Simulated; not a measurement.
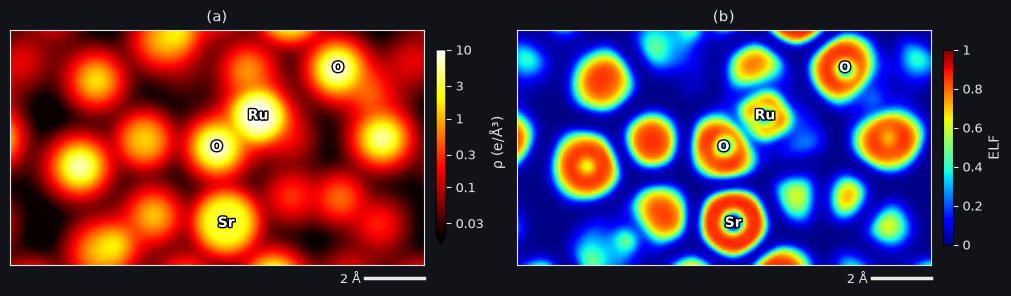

Figure 1: SrRuO4. (a) valence electron density; (b) electron localisation function on the (111) plane of the conventional cell.

Space group I4₁/a; a generated structure, not necessarily the stable one; the SCF solution may not be the lowest one; the program warned that another magnetic order may lie lower; spin-polarised.

The calculation used an electronic-structure code, DFT PBE, scalar-relativistic, plane waves, PAW.

The density is the valence pseudo-density of a PAW calculation; it isn't the true density close to the nuclei.

```
Sr Ru O
1.0
     5.43141    0.00000    0.00000
     0.00000    5.43141    0.00000
     0.00000    0.00000   12.32353
Sr Ru O
4 4 16
Direct
  0.00000 0.50000 0.25000
  0.50000 0.00000 0.75000
  0.00000 0.00000 0.00000
  0.50000 0.50000 0.50000
  0.50000 0.00000 0.25000
  0.00000 0.50000 0.75000
  0.00000 0.00000 0.50000
  0.50000 0.50000 0.00000
  0.24205 0.36701 0.67116
  0.74205 0.86701 0.17116
  0.13299 0.24205 0.42116
  0.63299 0.74205 0.92116
  0.25795 0.13299 0.17116
  0.75795 0.63299 0.67116
  0.36701 0.25795 0.92116
  0.86701 0.75795 0.42116
  0.25795 0.63299 0.07884
  0.75795 0.13299 0.57884
  0.36701 0.75795 0.32884
  0.86701 0.25795 0.82884
  0.74205 0.36701 0.07884
  0.24205 0.86701 0.57884
  0.63299 0.24205 0.32884
  0.13299 0.74205 0.82884
```

Question: Read the bonding off the picture.

Answer: The section cuts through Sr, Ru and O sites. Atoms just off the plane (Sr, 0.8 Å away, Ru, 0.8 Å away and O, 0.3 Å away) can leave unmarked features too. Ru–O (1.79 Å): ρ is about 1.5 e/Å³ halfway; the ELF peaks at about 0.75 in the valence shell of O, 0.6 Å from its nucleus, and is about 0.30 at the midpoint. Sr–O (2.62 Å): ρ is about 0.19 e/Å³ halfway; the ELF is about 0.05 at the midpoint; no shared electron pair shows on this line. Between the atoms the lowest density in this plane is 0.01 e/Å³. The features right at Sr and Ru lie inside the PAW spheres, where the map follows smoothed inner orbitals and isn't to be read closely.

The run behind this (12 atoms in its input) took 92 s on 4 threads of Intel Xeon at 2.7 GHz, with a peak memory of 2.1 GiB. Launch command: `dft run input.yaml --threads 4 --pin off --max-ram 10240MiB --backend cpu --events-out ev --progress --plain --runs-dir out`. The host was shared, so the time is rough. The program was a development build.
